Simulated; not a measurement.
# TaHBr2: from a guess to a relaxed structure

The task: take a trial cell of TaHBr2 to zero force and stress.

Program: an electronic-structure code. Level of theory: DFT PBE, scalar-relativistic, plane waves, PAW. These are calculated values, not measurements.

1 further run of the same task is left out (it didn't finish).

### Step 1. The starting structure

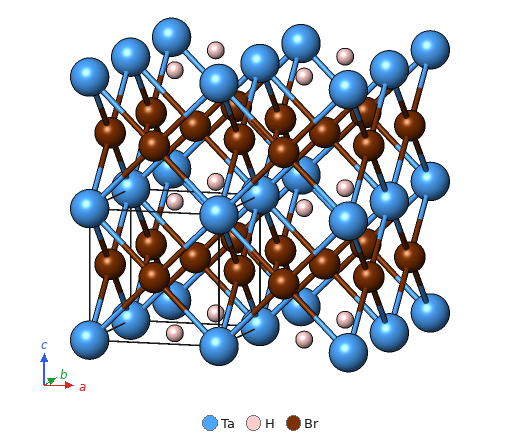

Start, viewed slightly off an axis; tantalum blue, hydrogen pink, bromine brown. 2×2×2 cells are drawn. Atoms on the faces are drawn again on the opposite ones.

Coordinates:

```cif
data_structure
_symmetry_space_group_name_H-M 'P4/mmm'
_symmetry_Int_Tables_number 123
_cell_length_a 4.5702
_cell_length_b 4.5702
_cell_length_c 4.4829
_cell_angle_alpha 90.000
_cell_angle_beta 90.000
_cell_angle_gamma 90.000
_cell_volume 93.63
loop_
_atom_site_label
_atom_site_type_symbol
_atom_site_symmetry_multiplicity
_atom_site_Wyckoff_symbol
_atom_site_fract_x
_atom_site_fract_y
_atom_site_fract_z
_atom_site_occupancy
Ta1 Ta 1 a 0.00000 0.00000 0.00000 1
H1 H 1 c 0.50000 0.50000 0.00000 1
Br1 Br 2 e 0.00000 0.50000 0.50000 1
```

A structure generator made this guess: species swapped into a database cell of CrCoPt2 (P4/mmm, No. 123), with Ta on the Cr sites, H on the Co sites and Br on the Pt sites. Lengths come from tabulated atomic sizes and are only a guess.

### Step 2. A first look at the guess

Input file input.yaml:

```yaml
crystal:
  lattice:
    - [4.57023477, 0.0, 0.0]
    - [0.0, 4.57023477, 0.0]
    - [0.0, 0.0, 4.48287501]
  atoms:
    - { symbol: Ta, position: [0.0, 0.0, 0.0] }
    - { symbol: H, position: [0.5, 0.5, 0.0] }
    - { symbol: Br, position: [0.0, 0.5, 0.5] }
    - { symbol: Br, position: [0.5, 0.0, 0.5] }
basis:
  ecutwfc: 420
kpoints:
  mp_grid: { grid: [4, 4, 4] }
hamiltonian:
  xc: pbe
scf:
  occupations: { method: gaussian, width: 0.1 }
  lower_state_search: "off"
output:
  forces: true
  stress: true
  eigenvalues: true
```

Started as:

```bash
dft run input.yaml --threads 1 --pin off --max-ram 2560MiB --backend cpu --events-out ev --progress --plain --runs-dir out
```

Log, cut to the lines that bear on the results:

```text
Warning: RAYON_NUM_THREADS=1 ignored (pool sized by the plan → 1); use --threads N
[...]
Pseudopotentials: kind: paw
Pseudopotential: Ta, paw, valence charge 13, recommended cutoff 420 eV (normal), Ta.paw
Pseudopotential: H, paw, valence charge 1, recommended cutoff 420 eV (normal), H.paw
Pseudopotential: Br, paw, valence charge 7, recommended cutoff 420 eV (normal), Br.paw
Functional definition: PBE
[...]
Crystal: 4 atoms, lattice volume = 93.634 Å³
Basis set: ecut = 420 eV, 1839 PW (Γ), exchange–correlation on 64×64×60 points (8 copies of the dense FFT grid, shifted against one another)
Bands: 18, of which v1, the nominal top of the filled ones, is band 14 counted from 1 (13 counted from 0)
Symmetry: 16 space group operations
[...]
SCF converged after 7 iterations
Free energy (F): -15509.235097 eV
[...]
E sigma→0 (E₀):  -15509.221336 eV
Entropy (-TS):   -0.027521 eV (-6.880 meV/atom)
Fermi energy:    6.250432 eV
[...]
--- Forces (eV/Å), atoms counted from 1 ---
  atom   1  Ta    -0.00000000     0.00000000     0.00000000
  atom   2  H      0.00000000     0.00000000     0.00000000
  atom   3  Br     0.00000000     0.00000000     0.00000000
  atom   4  Br    -0.00000000     0.00000000     0.00000000
[...]
--- Stress (GPa, compression-positive) ---
       -8.413674       0.000000       0.000000
        0.000000      -8.413674       0.000000
        0.000000       0.000000     -14.458272
  P = ⅓ Tr σ = -10.4285 GPa (-104.285 kbar)
--- Band table (eV; the first three rows and the last of 18) ---
[... band rows left out ...]
[...]
```

Run time: 2.7 s. Hardware: 1 thread of Arm Neoverse V1, shared host; peak memory 0.33 GiB.

From the probe: pressure -10.4 GPa, largest force 0.00 eV/Å, gap on this mesh none (metal). A guess like this is first relaxed loosely on the coarse mesh.

### Step 3. Spin check on a coarse mesh

Changes to input.yaml since step 2:

```diff
@@ -6,3 +6,3 @@
   atoms:
-    - { symbol: Ta, position: [0.0, 0.0, 0.0] }
+    - { symbol: Ta, position: [0.0, 0.0, 0.0], spin: 1.0 }
     - { symbol: H, position: [0.5, 0.5, 0.0] }
@@ -23 +23,4 @@
   eigenvalues: true
+  populations: true
+magnetization:
+  spin_polarized: true
```

Started as:

```bash
dft run input.yaml --threads 1 --pin off --max-ram 2560MiB --backend cpu --events-out ev --progress --plain --runs-dir out
```

Log, cut to the lines that bear on the results:

```text
[...]
SCF converged after 13 iterations
Magnetization: 1.9903 μB (14.9951 up, 13.0049 down)
Absolute magnetization: 3.5058 μB (∫|ρ↑−ρ↓|, with the PAW one-centre terms)
Spin contamination: 0.5389 ħ² per cell (⟨S²⟩ above its minimum at these occupations)
[...]
  k-point 0 ↑: bands = ["-63.4237", "-30.0381", "-29.9678", "-29.9678", "-9.5908", "-8.1589", "1.8099", "1.8099", "2.2517", "3.5318", "3.8805", "4.8720", "5.1624", "5.1624", "5.5146", "5.7226", "5.7226", "5.8594", "8.1320"]
[...]
--- Löwdin populations: 4 sites ---
  site symbol       q [e]    m [muB]
     0     Ta     12.2909     2.8248
     1      H      1.1394    -0.6082
     2     Br      7.2190    -0.1313
     3     Br      7.2190    -0.1313
  spilling = 0.004700 (of n_electrons = 28.000000)
```

Run time: 6.4 s. Hardware: 1 thread of Arm Neoverse V1, shared host; peak memory 0.35 GiB.

By site:

```
atom  moment in the atom's sphere (μB)  Löwdin electrons
 Ta1                              2.11             12.29
  H2                             -0.50              1.14
 Br3                             -0.11              7.22
 Br4                             -0.11              7.22
```

The same cell is solved with trial moments on Ta. The largest site moment that stays is 2.11 μB and the cell's total 1.99 μB. The workflow keeps spin only above 0.25 μB on a site, so spin is kept from here on.

(Part 1 of 3 ends here.)
